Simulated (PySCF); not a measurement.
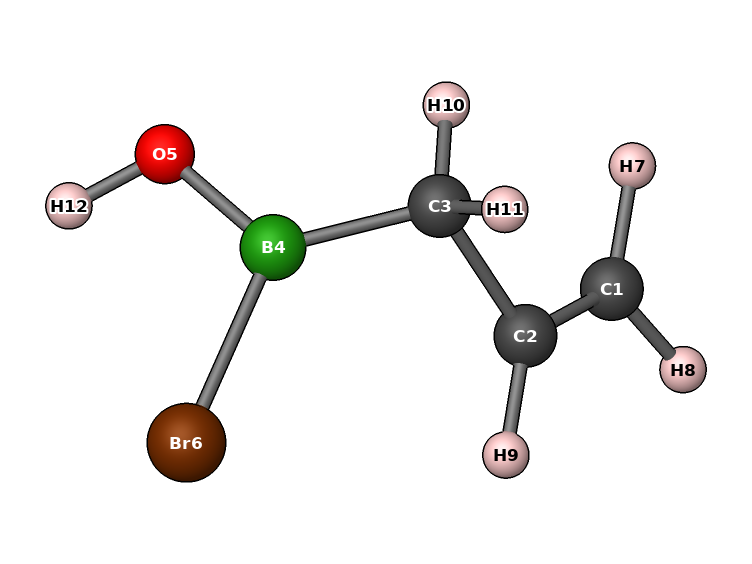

The questions are on isotropic NMR shieldings of the H atoms. Geometry: a frame of a GFN2-xTB molecular-dynamics simulation, not a minimum. Properties computed with GIAO PBE0/pcSseg-1 NMR shielding, non-relativistic, gas phase (PySCF 2.14.0).

Which H atom is the most shielded (lowest chemical shift)?

Answer. H10 (29.82 ppm).

Which H atom is the least shielded (highest chemical shift)?

Answer. H9 (24.69 ppm).

How wide is the range of H shifts?

Answer. 5.13 ppm.

Give the isotropic NMR shieldings of the H atoms atom by atom.

```tsv
atom	σ (ppm)
H7	25.20
H8	26.29
H9	24.69
H10	29.82
H11	28.60
H12	26.04
```

Timing: the PBE0/pcSseg-1 NMR shielding run behind this (12 atoms in its input) needed 46 s (wall time) on one thread (processor not recorded).
